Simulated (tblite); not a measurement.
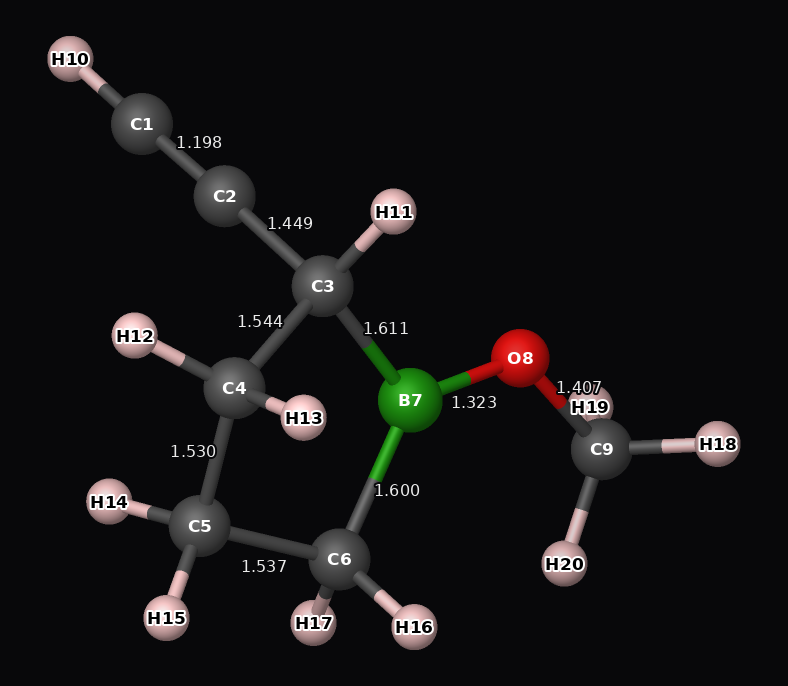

Bond lengths are marked in Å; every bond is drawn as one stick. The geometry was computed by an optimisation with GFN2-xTB. A GFN2-xTB frequency run at this geometry shows a minimum.

Assign a bond order to each marked bond.

C1–C2 triple; C2–C3 single; C3–C4 single; C3–B7 single; C4–C5 single; C5–C6 single; C6–B7 single; B7–O8 single; O8–C9 single.

Give the structure as SMILES.

C#C[C@H]1CCCB1OC

Cost: the GFN2-xTB harmonic vibrations run behind this (20 atoms in its input) took 1.2 s of wall time on one thread of Arm Neoverse N1, with a peak memory of 0.18 GiB. The host was shared with other jobs, which can slow a run.
